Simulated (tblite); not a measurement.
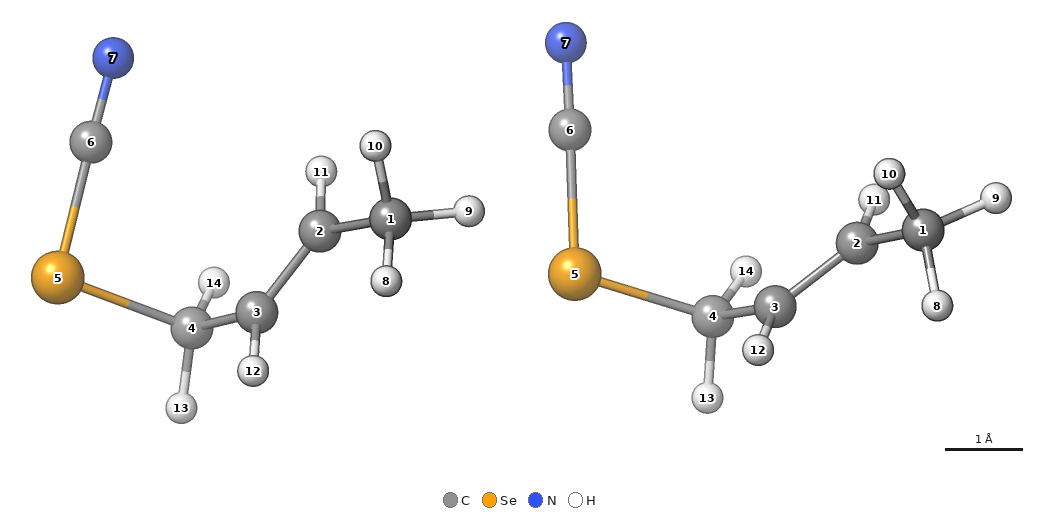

Two geometries of C₅H₇NSe (charge +1, multiplicity 2), drawn at one scale. One is the start of a relaxation, the other its converged end. The picture is a ball-and-stick view, seen at a tilt.

Method: GFN2-xTB geometry optimisation, gas phase (tblite 0.8.0). 

Question: Which of the two is the end point?

Answer: The left one is the relaxed one. Over 99 geometry steps the energy falls by 9.86 kcal/mol. The atom that moves furthest after the best rigid fit is N7 (0.95 Å). Largest moves by element: N 0.95 Å, H 0.61 Å, C 0.60 Å, Se 0.11 Å. Among the contacts that change: Se5–C6 1.915 → 1.831 Å, C4–Se5 1.953 → 2.003 Å, C1–C2 1.500 → 1.462 Å, C1–H8 1.121 → 1.086 Å. Bond angles that change, for instance: C4–Se5–C6 105.4° → 94.4°, C2–C3–C4 117.2° → 123.6°, C3–C4–Se5 105.6° → 100.0°. Groups turn about C1–C2 by about 40°.

The GFN2-xTB geometry optimisation behind this (14 atoms in its input) took 0.61 s on one thread of Arm Neoverse V1, with a peak memory of 0.18 GiB. The host was shared with other jobs, which can slow a run.
